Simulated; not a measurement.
# CdS (Greenockite, P6_3mc): phonons against volume

Which modes of CdS (Greenockite) drive its thermal expansion?

Program: an electronic-structure code. Level of theory: DFT LDA, scalar-relativistic, plane waves, PAW. Results are calculated unless marked as measured.

The database entry behind the starting cell differs from later determinations by our own check (about 0.35 % long), so it need not match the best structure at ambient conditions.

## Step 1: Set-up

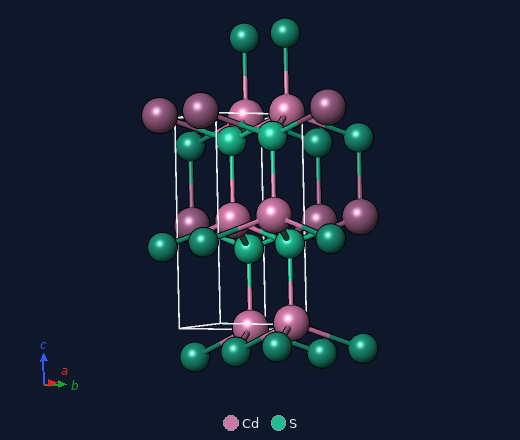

The starting structure, seen slightly off an axis (cadmium pink, sulfur teal). 2×1×1 cells are drawn. Some periodic images of atoms are drawn too.

## Step 2: Probe on a coarse mesh

Before spending time, one coarse run tells the gap and the pressure of the starting cell.

The input, input.yaml:

```yaml
crystal:
  lattice:
    - [4.15, 0.0, 0.0]
    - [-2.075, 3.5940054257, 0.0]
    - [0.0, 0.0, 6.737]
  atoms:
    - { symbol: Cd, position: [0.3333333333, 0.6666666667, 0.0] }
    - { symbol: Cd, position: [0.6666666667, 0.3333333333, 0.5] }
    - { symbol: S, position: [0.3333333333, 0.6666666667, 0.375] }
    - { symbol: S, position: [0.6666666667, 0.3333333333, 0.875] }
kpoints:
  mp_grid: { grid: [6, 6, 4] }
hamiltonian:
  xc: lda
scf:
  occupations: { method: gaussian, width: 0.1 }
output:
  forces: true
  stress: true
  eigenvalues: true
```

Run with:

```sh
$ dft run input.yaml --threads 4 --pin off --max-ram 8192MiB --backend cpu --events-out ev --progress --plain --runs-dir out
```

Numbers of over 12 decimals in the logs are rounded to 6 here.

The log of the run:

```text
Engine: dft, x86_64-unknown-linux-gnu
Pseudopotentials: kind: paw
Pseudopotential: Cd, paw, valence charge 20, recommended cutoff 420 eV (normal), Cd.paw
Pseudopotential: S, paw, valence charge 6, recommended cutoff 420 eV (normal), S.paw
Functional definition: SPW92
  exchange = slater_x
  correlation = pw_c
Crystal: 4 atoms, lattice volume = 100.483 Å³
Basis set: ecut = 420 eV, 1973 PW (Γ)
Bands: 32, of which v1, the nominal top of the filled ones, is band 26 counted from 1 (25 counted from 0)
Symmetry: 12 space group operations
Space group: P63mc (ITA 186), of the structure as read, at distance tolerance 4.6e-5 Å
k-points: 21 of 144 (time reversal used)
Non-local potential: Cd, projectors of the file, l = 0: 3, l = 1: 2, l = 2: 2, l = 3: 1
Non-local potential: S, projectors of the file, l = 0: 2, l = 1: 2, l = 2: 2
PAW form: soft (Blöchl's): semilocal exchange-correlation on the pseudo side does not see the compensation charge
PAW frozen core: Cd, regenerated for the run's functional, and the local potential with it (the file was generated under x = pbe(κ = 0.804, μ = 0.219515), c = pbe(β = 0.066725))
PAW frozen core: S, regenerated for the run's functional, and the local potential with it (the file was generated under x = pbe(κ = 0.804, μ = 0.219515), c = pbe(β = 0.066725))
PAW one-centre angular grid: Cd, 590 points (default); XC on 64 Gauss nodes
PAW one-centre angular grid: S, 110 points (default); XC on 64 Gauss nodes
Initial density: superposition of atomic densities (neutral atoms: chi_scale 0, normalization atom), corrected by the library's trained network
Initial wavefunctions: pseudopotential atomic-orbital guess
Functional: x = slater, c = lda
SCF iter   1: F=—  HF=-17977.260255 eV  |F-HF|=—  |Δ(HF+E_count)|=         —  Δρ=8.28e-3  dr2=6.83e-2  ethr=1.77e-3  ⟨swp⟩=5.6  Hψ=2589  notcnv=0
preconditioner: auto → Resta (q_TF=auto, 2.445 Å⁻¹)  ε∞=4.8  [insulator: Δε(μ)=0.812 eV  Ē_g=11.384 eV  σ=0.100 eV  W_gap=1.00  n_scr=22 (ndim 8)  ℏωp=22.2 eV  f_vac=0.131  D(μ)=0.00/eV (n_scr^D=0)  ε∞_Penn≈4.8]
SCF iter   2: F=—  HF=-17977.242014 eV  |F-HF|=—  |Δ(HF+E_count)|=   1.82e-2  Δρ=3.41e-3  dr2=1.26e-2  ethr=1.31e-4  ⟨swp⟩=2.0  Hψ=1210  notcnv=0
SCF iter   3: F=—  HF=-17977.238301 eV  |F-HF|=—  |Δ(HF+E_count)|=   3.71e-3  Δρ=9.50e-4  dr2=8.09e-4  ethr=2.43e-5  ⟨swp⟩=2.0  Hψ=753  notcnv=0
automatic band count: iteration 3 solves 31 bands in place of 32: the levels show a gap, and the empty bands left out lie too high to hold charge; the band table lists the bands solved (type scf.n_extra_bands for more)
SCF iter   4: F=—  HF=-17977.238155 eV  |F-HF|=—  |Δ(HF+E_count)|=   1.47e-4  Δρ=2.70e-4  dr2=9.62e-5  ethr=1.56e-6  ⟨swp⟩=2.4  Hψ=1029  notcnv=0
SCF iter   5: F=—  HF=-17977.238181 eV  |F-HF|=—  |Δ(HF+E_count)|=   2.65e-5  Δρ=7.62e-5  dr2=7.58e-6  ethr=1.85e-7  ⟨swp⟩=2.8  Hψ=1069  notcnv=0
SCF iter   6: F=—  HF=-17977.238186 eV  |F-HF|=—  |Δ(HF+E_count)|=   4.27e-6  Δρ=1.29e-5  dr2=2.81e-7  ethr=1.46e-8  ⟨swp⟩=2.0  Hψ=710  notcnv=0
SCF iter   7: F=-17977.238186 eV  HF=-17977.238186 eV  |F-HF|=4.34e-9  |Δ(HF+E_count)|=   1.93e-7  Δρ=3.23e-6  dr2=1.20e-8  ethr=1.92e-10  ⟨swp⟩=7.1  Hψ=2687  notcnv=0
SCF 1 converged in 7 iterations: F = -17977.238186 eV  dr2 = 1.20e-8
  greatest PAW one-centre occupation: 1.000 electrons in one spin orbital (limit 2), on the Cd atom at site 1 (counted from 0), in its partial waves of l = 0
SCF converged after 7 iterations
Free energy (F): -17977.238186 eV
Harris-Foulkes:  -17977.238186 eV  (|F-HF|=4.34e-9)
Internal energy: -17977.238186 eV  (E = F + TS)
E sigma→0 (E₀):  -17977.238186 eV
Fermi energy:    6.910056 eV
--- Per-component energies (eV) ---
  E_band       = -1034.797010
  E_kinetic    = 1222.978600
  E_local      = -8083.220213  (includes V_loc(G=0)·N_el)
  E_nonlocal   = 140.962786
  E_hartree    = 3697.755057
  E_xc         = -542.384415
  E_vxc        = -616.758931  (∫ρ·V_xc dr)
  E_paw        = -9032.777335  (= ΣΔE_a)
  E_vpaw       = -1094.267074  (= ΣTr[D̂ρ^β])
  E_aug_tail   = 0.000026  (compensation charges beyond the density's cutoff)
  E_ewald      = -5382.392226
  E_core_change = 1.839533  (= ΣΔE_core)
  E_smearing   = -0.000000  (= −TS)
  E_closure    = -0.000000  (closes the sum)
  Σ components = -17977.238186   (vs F -17977.238186, Δ=0.00e0)
--- Forces (eV/Å), atoms counted from 1 ---
  atom   1  Cd     0.00000000     0.00000000    -0.06058474
  atom   2  Cd     0.00000000    -0.00000000    -0.06058474
  atom   3  S      0.00000000     0.00000000     0.06059079
  atom   4  S      0.00000000    -0.00000000     0.06059079
  max |Σ_I F_I| component: 1.21e-5 eV/Å
--- Stress (GPa, compression-positive) ---
       -3.303936       0.000000      -0.000000
        0.000000      -3.303936      -0.000000
       -0.000000       0.000000      -2.742084
  P = ⅓ Tr σ = -3.1167 GPa (-31.167 kbar)
--- Band table (eV; the first three rows and the last of 21) ---
  k-point 0: bands = [... 22 lower, 5.6779, 6.4042, 6.4512, 6.4512, 7.3614, 8.9905, 12.7178, 12.7178, ... 1 higher]
  k-point 1: bands = [... 22 lower, 5.7843, 5.7843, 6.3304, 6.3304, 8.3072, 9.0644, 12.5455, 12.7921, ... 1 higher]
  k-point 2: bands = [... 22 lower, 6.0501, 6.0501, 6.0501, 6.0501, 9.0530, 9.0530, 12.4016, 12.4016, ... 1 higher]
  k-point 20: bands = [... 22 lower, 4.0051, 4.0051, 5.3247, 5.3247, 10.6231, 10.6231, 12.3138, 12.3138, ... 1 higher]
```

Run time: 2.3 s. Hardware: 4 threads of Intel Xeon Platinum 8375C at 2.90GHz (Ice Lake), shared host; peak memory 0.42 GiB.

In the SCF lines HF is the Harris–Foulkes energy and dr2 the Hartree energy of the density residual, in eV; the loop may stop once dr2 is under the threshold and the program's other checks hold. Hψ counts applications of the Hamiltonian.

Numbers from this step:

| Quantity | Value |
| --- | --- |
| pressure | -3.117 GPa |
| gap on the k-mesh | 0.9102 eV |
| volume per atom | 25.12 Å³ |

Force by atom:

```
atom  x (eV/Å)  y (eV/Å)  z (eV/Å)    size
 Cd1    0.0000    0.0000   -0.0606  0.0606
 Cd2    0.0000    0.0000   -0.0606  0.0606
  S3    0.0000    0.0000    0.0606  0.0606
  S4    0.0000    0.0000    0.0606  0.0606
```

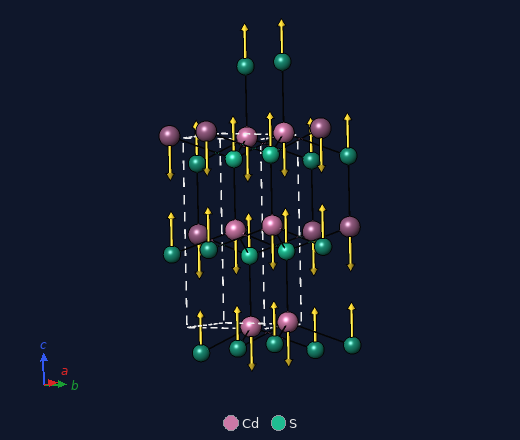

Force as arrows, the longest 0.0606 eV/Å. 2×1×1 cells are drawn. Some periodic images of atoms are drawn too.

The start is under -3.1 GPa at this level and looks like an insulator or semiconductor on this mesh.

## Step 3: Finding the static equilibrium

Phonons are second derivatives about a minimum, so cell and atoms are relaxed first, inside the symmetry of the start.

input.yaml, the sections that differ from step 2:

```yaml
kpoints:
  mp_grid: { grid: [9, 9, 4] }
scf:
  occupations: { method: gaussian, width: 0.02 }
relax:
  adjacent_minimum: "off"
  f_tol: 0.005
  max_steps: 80
  cell: { stress_tol: 0.05 }
# crystal, hamiltonian, output: as in step 2
```

The log of the run:

```text
[...]
Crystal: 4 atoms, lattice volume = 100.483 Å³
Basis set: ecut = 420 eV, 1973 PW (Γ)
Bands: 32, of which v1, the nominal top of the filled ones, is band 26 counted from 1 (25 counted from 0)
Symmetry: 12 space group operations
[...]
k-points: 36 of 324 (time reversal used)
[...]
SCF iter   1: F=—  HF=-17977.263493 eV  |F-HF|=—  |Δ(HF+E_count)|=         —  Δρ=8.33e-3  dr2=6.96e-2  ethr=1.77e-3  ⟨swp⟩=6.2  Hψ=4743  notcnv=0
[...]
SCF iter   7: F=-17977.241041 eV  HF=-17977.241041 eV  |F-HF|=4.49e-9  |Δ(HF+E_count)|=   1.96e-7  Δρ=3.23e-6  dr2=1.20e-8  ethr=1.92e-10  ⟨swp⟩=8.0  Hψ=4825  notcnv=0
SCF 1 converged in 7 iterations: F = -17977.241041 eV  dr2 = 1.20e-8
[...]
relax step   1: F+E_penalty+E_count = -17977.24104117 eV  Δ(F+E_penalty+E_count) = +0.000e0 eV  max|allowed force component| = 6.169e-2 eV/Å  Δτ_max = 0.0000 Å  P = -3.120 GPa  Ω = 100.483 Å³  (7 SCF iters, dr2 threshold 1.00e-7 eV, accepted)
Crystal: 4 atoms, lattice volume = 95.061 Å³
Basis set: ecut = 420 eV, 1811 PW (Γ)
[...]
iter 1 solved again at ethr=8.39e-6 eV; its pass at ethr=3.10e-3 eV (dr2=4.36e-3 eV) is discarded
[...]
SCF iter   6: F=-17977.294320 eV  HF=-17977.294320 eV  |F-HF|=2.92e-8  |Δ(HF+E_count)|=   2.09e-7  Δρ=5.32e-6  dr2=3.23e-8  ethr=7.69e-10  ⟨swp⟩=5.0  Hψ=4233  notcnv=0
SCF 2 converged in 6 iterations: F = -17977.294320 eV  dr2 = 3.23e-8
relax step   2: F+E_penalty+E_count = -17977.29431988 eV  Δ(F+E_penalty+E_count) = -5.328e-2 eV  max|allowed force component| = 1.553e-2 eV/Å  Δτ_max = 0.0027 Å  P = +0.240 GPa  Ω = 95.061 Å³  energy of the carried Pulay correction = +5.585e-4 eV  (6 SCF iters, dr2 threshold 4.00e-7 eV, accepted)
Crystal: 4 atoms, lattice volume = 95.420 Å³
[...]
SCF iter   4: F=-17977.294575 eV  HF=-17977.294575 eV  |F-HF|=2.58e-8  |Δ(HF+E_count)|=   7.37e-8  Δρ=8.02e-6  dr2=9.37e-8  ethr=5.90e-10  ⟨swp⟩=4.5  Hψ=3953  notcnv=0
SCF 3 converged in 4 iterations: F = -17977.294575 eV  dr2 = 9.37e-8
[...]
relax step   3: F+E_penalty+E_count = -17977.29457468 eV  Δ(F+E_penalty+E_count) = -2.548e-4 eV  max|allowed force component| = 5.810e-3 eV/Å  Δτ_max = 0.0003 Å  P = -0.018 GPa  Ω = 95.420 Å³  energy of the carried Pulay correction = +5.205e-4 eV  (4 SCF iters, dr2 threshold 3.07e-7 eV, accepted)
[...]
relax step   4: F+E_penalty+E_count = -17977.29458527 eV  Δ(F+E_penalty+E_count) = -1.059e-5 eV  max|allowed force component| = 1.359e-4 eV/Å  Δτ_max = 0.0006 Å  P = +0.000 GPa  Ω = 95.395 Å³  energy of the carried Pulay correction = +5.232e-4 eV  (5 SCF iters, dr2 threshold 2.11e-9 eV, accepted)
[...]
SCF iter   5: F=-17977.294025 eV  HF=-17977.294025 eV  |F-HF|=0.00e0  |Δ(HF+E_count)|=  1.27e-10  Δρ=8.82e-8  dr2=8.90e-12  ethr=1.00e-12  ⟨swp⟩=4.0  Hψ=3437  notcnv=0
SCF 5 converged in 5 iterations: F = -17977.294025 eV  dr2 = 8.90e-12
relax step   5: F+E_penalty+E_count = -17977.29402483 eV  Δ(F+E_penalty+E_count) = +5.604e-4 eV  max|allowed force component| = 1.345e-4 eV/Å  Δτ_max = 0.0000 Å  P = +0.002 GPa  Ω = 95.395 Å³  stress off target by 2.40e-3 GPa  SCF on the basis re-selected at this cell (its energy is not comparable with the rows above)  (5 SCF iters)
basis re-selected at this cell: Δ(F+E_penalty+E_count) = +5.604e-4 eV, ΔP = +0.002 GPa vs the last step (what re-selecting the basis moved, of the pressure what is left beyond the Pulay correction that the steps carried, after the strain that the cell walked since its last selection, with what the two solves' SCF thresholds leave and, on support functions, any second-order correction that the steps lacked; it is no measure of the basis error at this ecutwfc). The dense FFT grid was sized anew with the basis: this SCF ran on 30×30×45 points, the steps before it on 30×30×48, so part of this shift can come from that change (see relax.cell in the input reference). [rest of the remark cut]
SCF converged after 5 iterations
Free energy (F): -17977.294025 eV
[...]
Internal energy: -17977.294025 eV  (E = F + TS)
E sigma→0 (E₀):  -17977.294025 eV
Fermi energy:    7.714860 eV
[...]
--- Forces (eV/Å), atoms counted from 1 ---
  atom   1  Cd     0.00000000    -0.00000000    -0.00013438
  atom   2  Cd    -0.00000000     0.00000000    -0.00013438
  atom   3  S      0.00000000    -0.00000000     0.00013456
  atom   4  S     -0.00000000     0.00000000     0.00013456
  max |Σ_I F_I| component: 3.57e-7 eV/Å
--- Stress (GPa, compression-positive) ---
        0.002402       0.000000      -0.000000
        0.000000       0.002402       0.000000
       -0.000000       0.000000       0.001396
  P = ⅓ Tr σ = 0.0021 GPa (0.021 kbar)
--- Band table (eV; the first three rows and the last of 36) ---
  k-point 0: bands = [... 22 lower, 6.3679, 7.1398, 7.2015, 7.2015, 8.2280, 9.8105, 13.4705, 13.4705, ... 2 higher]
  k-point 1: bands = [... 22 lower, 6.4821, 6.4821, 7.0707, 7.0707, 9.1740, 9.8893, 13.2588, 13.5444, ... 2 higher]
  k-point 2: bands = [... 22 lower, 6.7681, 6.7681, 6.7681, 6.7681, 9.9069, 9.9069, 13.1845, 13.1845, ... 2 higher]
  k-point 35: bands = [... 22 lower, 4.5148, 4.5148, 5.9556, 5.9556, 11.4549, 11.4549, 13.0617, 13.0617, ... 2 higher]
--- Relaxed structure (4 steps of the walk, 4 accepted, 1 SCFs on fresh bases) ---
  F+E_penalty+E_count = -17977.29402483 eV   max|allowed force component| = 1.345e-4 eV/Å   (the final SCF, on the basis selected at the relaxed cell)
  cell:  # Å, volume = 95.3953 Å³
    - [4.073534, 0.0, -2.022199537926303e-17]
    - [-2.036767, 3.527784, 1.0110997689631518e-17]
    - [-3.282785129402356e-17, 0, 6.638253]
  atoms:
    - { symbol: Cd, position: [0.333333, 0.666667, -0.000535704] }
    - { symbol: Cd, position: [0.666667, 0.333333, 0.499464] }
    - { symbol: S, position: [0.333333, 0.666667, 0.375536] }
    - { symbol: S, position: [0.666667, 0.333333, 0.875536] }
```

It took 8 s on 4 threads; peak memory 0.48 GiB.

Step by step:

```
step  energy less that of the first step (eV)  largest force component (eV/Å)  pressure (GPa)  volume (Å³)
   1                                   0.0000                          0.0617           -3.12       100.48
   2                                  -0.0533                          0.0155            0.24        95.06
   3                                  -0.0535                          0.0058           -0.02        95.42
   4                                  -0.0535                          0.0001            0.00        95.40
  5*                                  -0.0530                          0.0001            0.00        95.40
```

Relaxation steps marked * repeat the geometry before them on a plane-wave basis chosen anew for their cell, so energy and pressure can jump there.

Forces are held to the 12 operations that the run works with; a distortion that breaks them can't arise in this run.

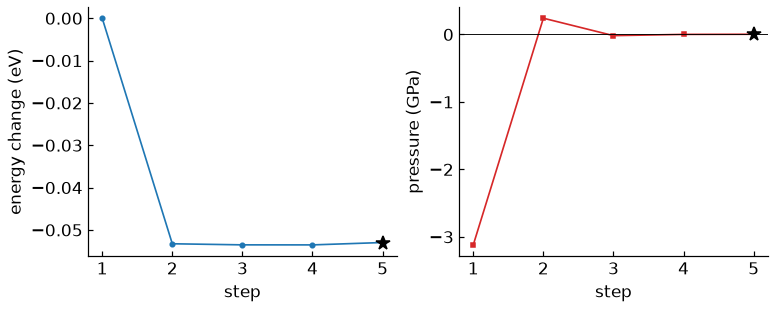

Energy and pressure along the relaxation. Stars mark steps on a basis chosen anew.

```csv
"conventional cell, symmetrised",before,after,change
a (Å),4.150,4.074,-1.8 %
b (Å),4.150,4.074,-1.8 %
c (Å),6.737,6.638,-1.5 %
volume (Å³/atom),25.12,23.85,-5.1 %
```

Final coordinates:

```xyz
4
Lattice="4.0735 0.0000 0.0000 -2.0368 3.5278 0.0000 0.0000 0.0000 6.6383" Properties=species:S:1:pos:R:3 pbc="T T T"
Cd    0.0000    2.3519   -0.0036
Cd    2.0368    1.1759    3.3156
S     0.0000    2.3519    2.4929
S     2.0368    1.1759    5.8120
```

Numbers from this step:

```yaml
pressure: 0.002067 GPa
gap_on_the_k_mesh: 1.027 eV
volume_per_atom: 23.85 Å³
```

The relaxation ends with a largest force component of 1.3e-4 eV/Å and a pressure of 0.00 GPa.

## Step 4: Relaxing to small residual forces and stress

The relaxation is repeated with tighter thresholds on force and stress, since phonons are sensitive to what is left; a change of mesh or smearing in the input moves the cell too.

The input, input.yaml:

```yaml
crystal:
  lattice:
    - [4.0735340838, 0.0, 0.0]
    - [-2.0367670419, 3.5277839997, 0.0]
    - [0.0, 0.0, 6.6382534521]
  atoms:
    - { symbol: Cd, position: [0.3333333333, 0.6666666667, -0.0005357035] }
    - { symbol: Cd, position: [0.6666666667, 0.3333333333, 0.4994642965] }
    - { symbol: S, position: [0.3333333333, 0.6666666667, 0.3755357035] }
    - { symbol: S, position: [0.6666666667, 0.3333333333, 0.8755357035] }
kpoints:
  mp_grid: { grid: [9, 9, 4] }
hamiltonian:
  xc: lda
scf:
  occupations: { method: fixed }
output:
  forces: true
  stress: true
  eigenvalues: true
relax:
  adjacent_minimum: "off"
  f_tol: 0.001
  max_steps: 60
  cell: { stress_tol: 0.01 }
```

The log of the run:

```text
[...]
Crystal: 4 atoms, lattice volume = 95.395 Å³
Basis set: ecut = 420 eV, 1811 PW (Γ)
Bands: 32, of which v1, the nominal top of the filled ones, is band 26 counted from 1 (25 counted from 0)
Symmetry: 12 space group operations
[...]
k-points: 36 of 324 (time reversal used)
[...]
--- Relaxed structure (1 steps of the walk, 1 accepted, 1 SCFs on fresh bases) ---
[...]
cell:  # Å, volume = 95.3953 Å³
    - [4.073534, 0.0, 0.0]
    - [-2.036767, 3.527784, 0.0]
    - [0.0, 0.0, 6.6382534521]
  atoms:
    - { symbol: Cd, position: [0.333333, 0.666667, -0.0005357035] }
    - { symbol: Cd, position: [0.666667, 0.333333, 0.4994642965] }
    - { symbol: S, position: [0.333333, 0.666667, 0.3755357035] }
    - { symbol: S, position: [0.666667, 0.333333, 0.8755357035] }
[key lines of the parts left out:]
SCF converged after 6 iterations
Free energy (F): -17977.294025 eV
Fermi energy:    7.201455 eV
P = ⅓ Tr σ = 0.0021 GPa (0.021 kbar)
```

The job ended after 3.9 s (4 threads; peak memory 0.47 GiB).

Little changed from the start: no atom moved by 0.005 Å and no cell edge by 0.1 %.

This step gave:

```yaml
pressure: 0.002065 GPa
```

The residual pressure is 0.0021 GPa, small enough for phonons.

[end of part 1 of 4]

[Logs are printed without paths, hosts, clocks, repeated set-up lines and the standing remarks that a program may print on its own settings, such as how far it seeks lower states.]

[Hosts, paths, dates, database ids (printed as entryN), source tags and the programs' standing remarks are cut or masked in the printed files.]

[A step with changed settings may run another functional than the one named; its input shows which.]

[Of the runs on displaced cells, only some may be shown.]
